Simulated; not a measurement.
Run report: C₃H₁₀Si₂, molecular dynamics (part 1 of 2)

C₃H₁₀Si₂, computed with UKS CAM-B3LYP-D4/STO-3G.

One setting was made poor on purpose. It belongs to a series of runs on one base structure; here: dynamics from the start. Figures and captions count atoms from 1; the log counts them from 0 in places.

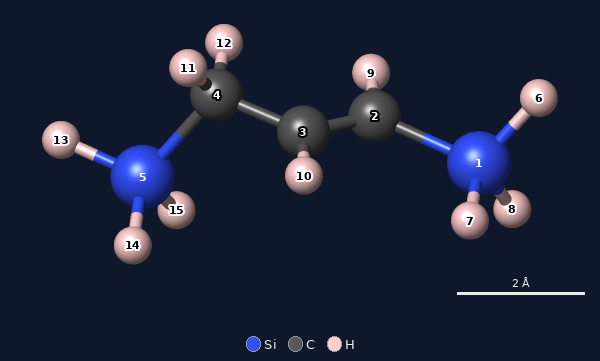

Figure 1. The starting structure (ball-and-stick view, seen at a tilt; atoms are numbered from 1 in the order of the input). Bond lengths as drawn: C–C 1.33 to 1.53 Å, C–H 1.10 Å, C–Si 1.85 to 1.88 Å and H–Si 1.44 Å.

**Key numbers**

| quantity | value |
| --- | --- |
| outcome | finished |
| mean temperature over the second half | 1107 K |
| trajectory | 40 steps, 80 fs |
| ensemble | nvt_nose_hoover |
| temperature in the input | 1500.0 K |
| time step | 2.0 fs |
| potential energy (last step) | −18802.9953 eV |
| mean-field energy (last step) | −18802.6933 eV |
| largest force (length of the vector) (last step) | 5.555 eV/Å |
| hardware | 2 threads of Arm Neoverse N1, 16 GiB of memory available, shared host |
| wall time | 3.3 min (CPU time 6.4 min) |
| peak memory | 0.18 GiB |

**Notes**

A deliberately poor setting: time step. So short a trajectory is not equilibrated.

**Input**
```yaml
crystal:
  periodic: [false, false, false]
  atoms:
    - { symbol: Si, position_ang: [-2.440513, -0.596796, -1.359934] }
    - { symbol: C, position_ang: [-0.680326, -0.726824, -0.799406] }
    - { symbol: C, position_ang: [-0.236265, -0.309956, 0.387105] }
    - { symbol: C, position_ang: [1.212837, -0.387462, 0.861003] }
    - { symbol: Si, position_ang: [2.020107, 1.309719, 0.935769] }
    - { symbol: H, position_ang: [-2.986486, -1.906327, -1.606227] }
    - { symbol: H, position_ang: [-3.221951, 0.056771, -0.344747] }
    - { symbol: H, position_ang: [-2.523338, 0.160358, -2.581726] }
    - { symbol: H, position_ang: [0.047854, -1.173769, -1.484614] }
    - { symbol: H, position_ang: [-0.929819, 0.15148, 1.104427] }
    - { symbol: H, position_ang: [1.24369, -0.842853, 1.860057] }
    - { symbol: H, position_ang: [1.781467, -1.039074, 0.187542] }
    - { symbol: H, position_ang: [3.366401, 1.189404, 1.428756] }
    - { symbol: H, position_ang: [1.273708, 2.166183, 1.81725] }
    - { symbol: H, position_ang: [2.050835, 1.898145, -0.375855] }
magnetization:
  spin_polarized: true
basis:
  gaussian: { orbitals: STO-3G }
hamiltonian:
  xc: cam_b3lyp
  dispersion: d4
md:
  timestep: 2.0
  n_steps: 40
  ensemble: nvt_nose_hoover
  temperature: 1500.0
  initial_velocities: maxwell_boltzmann
  seed: 796345
  nose_hoover: { tau: 50.0, chain_length: 5 }
```

Launch command:
```bash
dft run input.yaml --threads 2 --pin off --max-ram 3072MiB --backend cpu --events-out ev --progress --plain --runs-dir out
```

**Log**
```
Engine: dft, aarch64-unknown-linux-gnu
Functional definition: CAM-B3LYP
  parameter alpha = 0.19
  parameter beta = 0.46
  parameter omega = 0.33/bohr
  parameter ac = 0.81
  exchange = (1 - alpha - beta)*b88_x + beta*b88_x_sr(omega) + alpha*exact_x + beta*exact_x_lr(omega)
  correlation = (1 - ac)*vwn5_c + ac*lyp_c
602 factors; integrals over basis functions are off by at most 1.4e-5 eV
273 factors; integrals over basis functions are off by at most 4.7e-7 eV
mean field evaluation 1: about -18803.7116 eV, gradient 1.1e1 eV
mean field evaluation 2: about -18804.4679 eV, gradient 6.0e0 eV
mean field evaluation 4: about -18804.6714 eV, gradient 4.5e-1 eV
mean field evaluation 8: about -18804.5844 eV, gradient 1.9e-3 eV
mean field -18804.58444922 eV, -691.0557323035 hartree, gradient 2.7e-5 eV, S^2 0.000000; 0 other end points of the search recorded, 0 dependent functions left out
the calculation of the forces begins
reference -18804.58455967 eV, -691.0557363628 hartree; 28, 28 occupied and 15, 15 virtual orbitals, 602 factors
md step     0: t =     0.00 fs  T =  1500.0 K  F+E_penalty+E_count = -18804.87183065 eV  E_kin = 2.520570 eV  conserved = -18802.35126067 eV  (25 SCF iters)
these checks for a lower state are left out or cut short: starts, cluster_reference, orbital_swaps, neighbouring_geometries, increment
602 factors; integrals over basis functions are off by at most 2.1e-5 eV
273 factors; integrals over basis functions are off by at most 4.8e-7 eV
mean field evaluation 16: about -18803.7182 eV, gradient 1.3e-1 eV
mean field -18803.71838115 eV, -691.0239048892 hartree, gradient 1.5e-5 eV, S^2 0.000000; 0 other end points of the search recorded, 0 dependent functions left out
[... from here on the field's lines of each further geometry are left out, up to the last ...]
md step     1: t =     2.00 fs  T =  1151.0 K  F+E_penalty+E_count = -18804.00617309 eV  E_kin = 1.934124 eV  conserved = -18802.07222878 eV  (28 SCF iters, 7 dispersion substeps)
md step     2: t =     4.00 fs  T =   965.8 K  F+E_penalty+E_count = -18803.80061535 eV  E_kin = 1.622955 eV  conserved = -18802.17921738 eV  (28 SCF iters, 7 dispersion substeps)
md step     3: t =     6.00 fs  T =   792.9 K  F+E_penalty+E_count = -18803.48549182 eV  E_kin = 1.332306 eV  conserved = -18802.15755389 eV  (29 SCF iters, 7 dispersion substeps)
md step     4: t =     8.00 fs  T =   734.1 K  F+E_penalty+E_count = -18803.39337343 eV  E_kin = 1.233517 eV  conserved = -18802.16860134 eV  (29 SCF iters, 7 dispersion substeps)
md step     5: t =    10.00 fs  T =   792.6 K  F+E_penalty+E_count = -18803.45937151 eV  E_kin = 1.331950 eV  conserved = -18802.14267135 eV  (28 SCF iters, 7 dispersion substeps)
md step     6: t =    12.00 fs  T =  1026.9 K  F+E_penalty+E_count = -18803.96159763 eV  E_kin = 1.725520 eV  conserved = -18802.26142353 eV  (28 SCF iters, 7 dispersion substeps)
md step     7: t =    14.00 fs  T =   978.1 K  F+E_penalty+E_count = -18803.76711374 eV  E_kin = 1.643649 eV  conserved = -18802.16179171 eV  (29 SCF iters, 7 dispersion substeps)
md step     8: t =    16.00 fs  T =   914.1 K  F+E_penalty+E_count = -18803.61367050 eV  E_kin = 1.536084 eV  conserved = -18802.13006841 eV  (27 SCF iters, 7 dispersion substeps)
md step     9: t =    18.00 fs  T =   998.6 K  F+E_penalty+E_count = -18803.88672654 eV  E_kin = 1.678099 eV  conserved = -18802.27756837 eV  (28 SCF iters, 7 dispersion substeps)
md step    10: t =    20.00 fs  T =   653.2 K  F+E_penalty+E_count = -18803.06827325 eV  E_kin = 1.097579 eV  conserved = -18802.05554635 eV  (28 SCF iters, 7 dispersion substeps)
md step    11: t =    22.00 fs  T =   745.9 K  F+E_penalty+E_count = -18803.32970214 eV  E_kin = 1.253333 eV  conserved = -18802.17698165 eV  (29 SCF iters, 7 dispersion substeps)
md step    12: t =    24.00 fs  T =   858.5 K  F+E_penalty+E_count = -18803.48845318 eV  E_kin = 1.442622 eV  conserved = -18802.16691218 eV  (29 SCF iters, 7 dispersion substeps)
md step    13: t =    26.00 fs  T =   916.0 K  F+E_penalty+E_count = -18803.53307302 eV  E_kin = 1.539159 eV  conserved = -18802.13995506 eV  (28 SCF iters, 7 dispersion substeps)
md step    14: t =    28.00 fs  T =   935.8 K  F+E_penalty+E_count = -18803.56422062 eV  E_kin = 1.572567 eV  conserved = -18802.16598235 eV  (28 SCF iters, 7 dispersion substeps)
md step    15: t =    30.00 fs  T =   962.6 K  F+E_penalty+E_count = -18803.64077202 eV  E_kin = 1.617506 eV  conserved = -18802.22879984 eV  (28 SCF iters, 7 dispersion substeps)
md step    16: t =    32.00 fs  T =   814.8 K  F+E_penalty+E_count = -18803.27854754 eV  E_kin = 1.369195 eV  conserved = -18802.14607543 eV  (29 SCF iters, 7 dispersion substeps)
md step    17: t =    34.00 fs  T =   820.6 K  F+E_penalty+E_count = -18803.23504532 eV  E_kin = 1.378836 eV  conserved = -18802.12376208 eV  (26 SCF iters, 7 dispersion substeps)
md step    18: t =    36.00 fs  T =  1056.3 K  F+E_penalty+E_count = -18803.73177632 eV  E_kin = 1.774980 eV  conserved = -18802.26202052 eV  (29 SCF iters, 7 dispersion substeps)
md step    19: t =    38.00 fs  T =   884.1 K  F+E_penalty+E_count = -18803.15055704 eV  E_kin = 1.485585 eV  conserved = -18802.01073538 eV  (29 SCF iters, 7 dispersion substeps)
md step    20: t =    40.00 fs  T =  1135.6 K  F+E_penalty+E_count = -18803.71339236 eV  E_kin = 1.908204 eV  conserved = -18802.19492226 eV  (30 SCF iters, 7 dispersion substeps)
md step    21: t =    42.00 fs  T =  1152.6 K  F+E_penalty+E_count = -18803.65530728 eV  E_kin = 1.936729 eV  conserved = -18802.15913705 eV  (29 SCF iters, 7 dispersion substeps)
md step    22: t =    44.00 fs  T =  1072.6 K  F+E_penalty+E_count = -18803.42202444 eV  E_kin = 1.802293 eV  conserved = -18802.11027876 eV  (29 SCF iters, 7 dispersion substeps)
md step    23: t =    46.00 fs  T =  1134.5 K  F+E_penalty+E_count = -18803.55763131 eV  E_kin = 1.906397 eV  conserved = -18802.19178008 eV  (28 SCF iters, 7 dispersion substeps)
md step    24: t =    48.00 fs  T =  1146.7 K  F+E_penalty+E_count = -18803.53443397 eV  E_kin = 1.926969 eV  conserved = -18802.19963564 eV  (28 SCF iters, 7 dispersion substeps)
md step    25: t =    50.00 fs  T =   955.1 K  F+E_penalty+E_count = -18803.04894131 eV  E_kin = 1.604947 eV  conserved = -18802.08341074 eV  (28 SCF iters, 7 dispersion substeps)
md step    26: t =    52.00 fs  T =   961.1 K  F+E_penalty+E_count = -18803.02990109 eV  E_kin = 1.615040 eV  conserved = -18802.09717271 eV  (25 SCF iters, 7 dispersion substeps)
md step    27: t =    54.00 fs  T =  1098.5 K  F+E_penalty+E_count = -18803.33962051 eV  E_kin = 1.845901 eV  conserved = -18802.22161617 eV  (25 SCF iters, 7 dispersion substeps)
md step    28: t =    56.00 fs  T =   865.8 K  F+E_penalty+E_count = -18802.62733136 eV  E_kin = 1.454796 eV  conserved = -18801.94297127 eV  (28 SCF iters, 7 dispersion substeps)
md step    29: t =    58.00 fs  T =  1140.8 K  F+E_penalty+E_count = -18803.28132794 eV  E_kin = 1.916986 eV  conserved = -18802.17719699 eV  (29 SCF iters, 7 dispersion substeps)
md step    30: t =    60.00 fs  T =  1091.6 K  F+E_penalty+E_count = -18803.04365087 eV  E_kin = 1.834254 eV  conserved = -18802.06760621 eV  (29 SCF iters, 7 dispersion substeps)
md step    31: t =    62.00 fs  T =  1062.1 K  F+E_penalty+E_count = -18802.98853146 eV  E_kin = 1.784783 eV  conserved = -18802.10367518 eV  (29 SCF iters, 7 dispersion substeps)
md step    32: t =    64.00 fs  T =   940.2 K  F+E_penalty+E_count = -18802.68088684 eV  E_kin = 1.579855 eV  conserved = -18802.03792837 eV  (29 SCF iters, 7 dispersion substeps)
md step    33: t =    66.00 fs  T =  1022.8 K  F+E_penalty+E_count = -18802.99073454 eV  E_kin = 1.718700 eV  conserved = -18802.24353006 eV  (28 SCF iters, 7 dispersion substeps)
md step    34: t =    68.00 fs  T =   876.0 K  F+E_penalty+E_count = -18802.51622848 eV  E_kin = 1.472008 eV  conserved = -18802.04759907 eV  (29 SCF iters, 7 dispersion substeps)
md step    35: t =    70.00 fs  T =  1157.1 K  F+E_penalty+E_count = -18803.09620612 eV  E_kin = 1.944318 eV  conserved = -18802.18776368 eV  (28 SCF iters, 7 dispersion substeps)
md step    36: t =    72.00 fs  T =  1349.8 K  F+E_penalty+E_count = -18803.39413549 eV  E_kin = 2.268174 eV  conserved = -18802.19922723 eV  (26 SCF iters, 7 dispersion substeps)
md step    37: t =    74.00 fs  T =  1277.0 K  F+E_penalty+E_count = -18803.09088390 eV  E_kin = 2.145929 eV  conserved = -18802.05414677 eV  (30 SCF iters, 7 dispersion substeps)
md step    38: t =    76.00 fs  T =  1349.2 K  F+E_penalty+E_count = -18803.24083017 eV  E_kin = 2.267138 eV  conserved = -18802.11586093 eV  (30 SCF iters, 7 dispersion substeps)
md step    39: t =    78.00 fs  T =  1207.6 K  F+E_penalty+E_count = -18802.92209654 eV  E_kin = 2.029201 eV  conserved = -18802.06464754 eV  (28 SCF iters, 7 dispersion substeps)
the calculation of the forces begins
reference -18802.69326509 eV, -690.9862325689 hartree; 28, 28 occupied and 15, 15 virtual orbitals, 604 factors
604 factors; integrals over basis functions are off by at most 2.6e-5 eV
273 factors; integrals over basis functions are off by at most 5.9e-7 eV
mean field evaluation 320: about -18802.7853 eV, gradient 9.8e-2 eV
mean field -18802.69315762 eV, -690.9862286194 hartree, gradient 2.3e-5 eV, S^2 0.000000; 1 other end points of the search recorded, 0 dependent functions left out
the calculation of the forces begins
reference -18802.69326509 eV, -690.9862325689 hartree; 28, 28 occupied and 15, 15 virtual orbitals, 604 factors
md step    40: t =    80.00 fs  T =  1249.1 K  F+E_penalty+E_count = -18802.99519635 eV  E_kin = 2.098968 eV  conserved = -18802.09462035 eV  (27 SCF iters, 7 dispersion substeps)
```

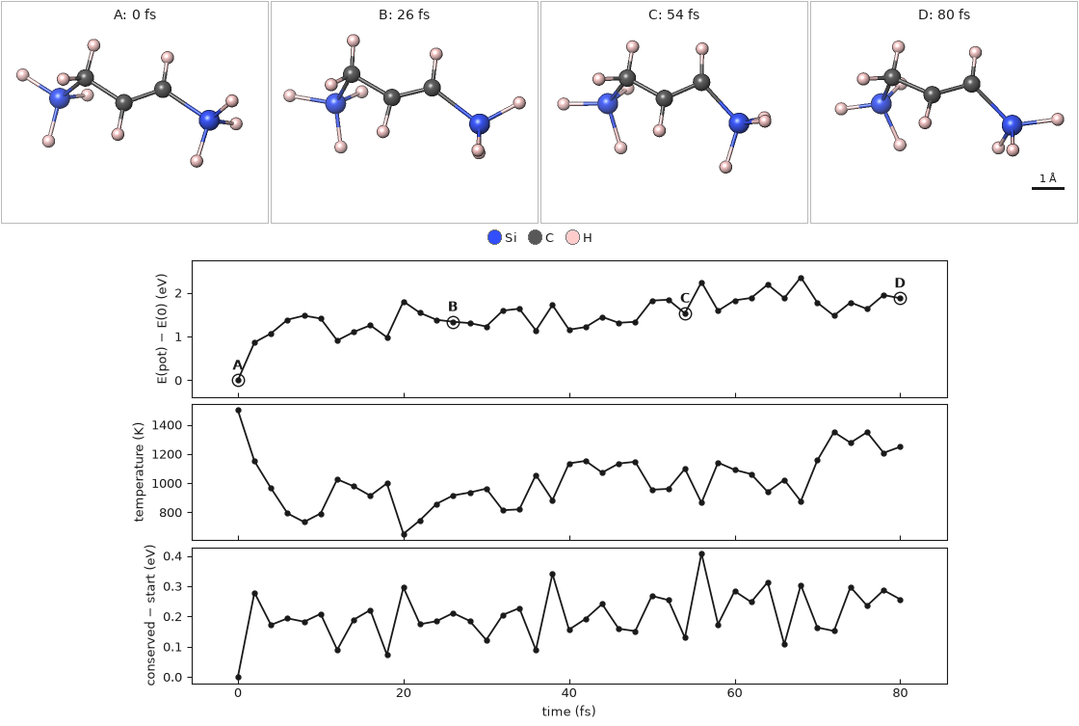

Figure 2. Frames of the molecular dynamics (ball-and-stick, seen at a tilt) above the curves, on which the letters mark them. The trajectory kept here has 41 frames over 80 fs. The temperature starts at 1500 K, ranges from 653 to 1500 K and averages 1107 K over the second half. The potential energy ends 1.877 eV above its first value. The conserved quantity stays within 0.41 eV. After an unweighted best fit of the last frame on the first, the root-mean-square displacement is 1.33 Å, and H6 has moved furthest (3.32 Å).

```
Total energy: -18802.99530383 eV, -690.9973322876 hartree
Atom 0 at    -2.206438    -0.319810    -1.305644 Å, force    -3.140429    -1.223650     1.456953 eV/Å
Atom 1 at    -0.658977    -1.075132    -0.576745 Å, force     1.039163    -0.457875    -0.120403 eV/Å
Atom 2 at    -0.215834    -0.628762     0.610777 Å, force    -2.405108     0.546220     2.795437 eV/Å
Atom 3 at     1.202592    -0.409460     1.110958 Å, force     0.106608     0.705098    -2.107178 eV/Å
Atom 4 at     1.778302     1.288085     0.593808 Å, force    -2.928276     0.693369    -4.669267 eV/Å
Atom 5 at    -1.747325     1.040112    -1.513774 Å, force    -0.649666    -0.107585    -0.163722 eV/Å
Atom 6 at    -3.020225    -0.867504    -2.421936 Å, force     1.701417     0.246291     0.051171 eV/Å
Atom 7 at    -3.406815    -0.496261    -0.334519 Å, force     2.250228     0.925527    -0.774489 eV/Å
Atom 8 at     0.104181    -1.626410    -1.161321 Å, force    -0.376071     0.695755    -0.361591 eV/Å
Atom 9 at    -0.988567    -0.287205     1.411971 Å, force     1.272592     0.057259    -1.884434 eV/Å
Atom 10 at     1.457513    -0.448184     2.146779 Å, force    -0.476241    -0.949337     1.241173 eV/Å
Atom 11 at     1.869450    -0.989123     0.509412 Å, force     0.795853    -1.446342    -0.019766 eV/Å
Atom 12 at     2.564776     1.846949     1.489308 Å, force     2.689572     1.508650     2.867475 eV/Å
Atom 13 at     0.702508     2.254393     0.346118 Å, force     0.190901    -0.651576     0.555580 eV/Å
Atom 14 at     2.406503     1.330154    -0.748767 Å, force    -0.070544    -0.541804     1.133060 eV/Å
Dipole moment:     0.174280     0.007073     0.024607 e Å
```

**Trajectory as extended XYZ (Å, eV, eV/Å), 14 of the 41 frames kept, from step=0 to step=40**
```
15
Properties=species:S:1:pos:R:3:forces:R:3 step=0 time_fs=0.0 energy=-18804.87183 temperature=1500.0
Si   -2.4405   -0.5968   -1.3599   -0.0039  -0.0082   0.0010
C    -0.6803   -0.7268   -0.7994   -0.0113   0.0126  -0.0062
C    -0.2363   -0.3100    0.3871    0.0019   0.0086   0.0048
C     1.2128   -0.3875    0.8610   -0.0013   0.0160  -0.0001
Si    2.0201    1.3097    0.9358    0.0025  -0.0097  -0.0021
H    -2.9865   -1.9063   -1.6062    0.0027   0.0081  -0.0004
H    -3.2220    0.0568   -0.3447    0.0018  -0.0021  -0.0027
H    -2.5233    0.1604   -2.5817    0.0013   0.0002   0.0039
H     0.0479   -1.1738   -1.4846    0.0004  -0.0096   0.0085
H    -0.9298    0.1515    1.1044    0.0088  -0.0156  -0.0099
H     1.2437   -0.8429    1.8601   -0.0030  -0.0002   0.0097
H     1.7815   -1.0391    0.1875    0.0030  -0.0029  -0.0098
H     3.3664    1.1894    1.4288   -0.0011   0.0002   0.0001
H     1.2737    2.1662    1.8172   -0.0022   0.0030   0.0018
H     2.0508    1.8981   -0.3759    0.0004  -0.0004   0.0014
```
